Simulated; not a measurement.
# How the gap of H-capped InSb nanowires along [111] grows as they get thinner

H-capped InSb nanowires along [111], of different widths, cut from the bulk crystal with their broken bonds capped by hydrogen; the atoms stand within 0.1 Å of their bulk places and were not relaxed. Calculated with the PBE functional (a plane-wave cutoff of 420 eV and the Γ point alone). The width is that of a round wire with the same spread of atoms, hydrogen left out.

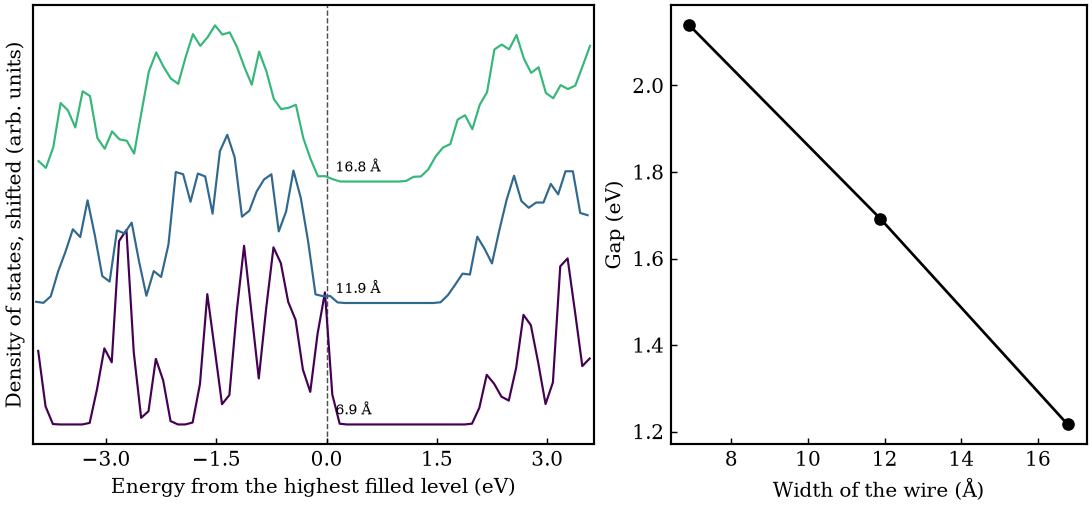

| width (Å) | atoms in the cell | gap (eV) |
| --- | --- | --- |
| 6.9 | 128 | 2.14 |
| 11.9 | 272 | 1.69 |
| 16.8 | 464 | 1.22 |

The thinner the wire, the wider the gap: it goes from 1.22 eV at 16.8 Å to 2.14 eV at 6.9 Å. That is quantum confinement: electrons and holes squeezed into a narrower wire have more kinetic energy. The runs hold the Γ point alone, so a smaller gap elsewhere along the wire wouldn't show. Gaps from PBE are as a rule too small. Spin–orbit coupling is left out.

Run times and hardware (SCF and DOS, PBE, k-mesh 1×1×1, cutoff 420 eV), all on 1 × NVIDIA GB200 with 32 threads of Arm Neoverse V2, shared host:

| formula | atoms | wall time |
| --- | --- | --- |
| In7Sb7H18 | 128 | 4.6 s |
| In19Sb19H30 | 272 | 14 s |
| In37Sb37H42 | 464 | 42 s |
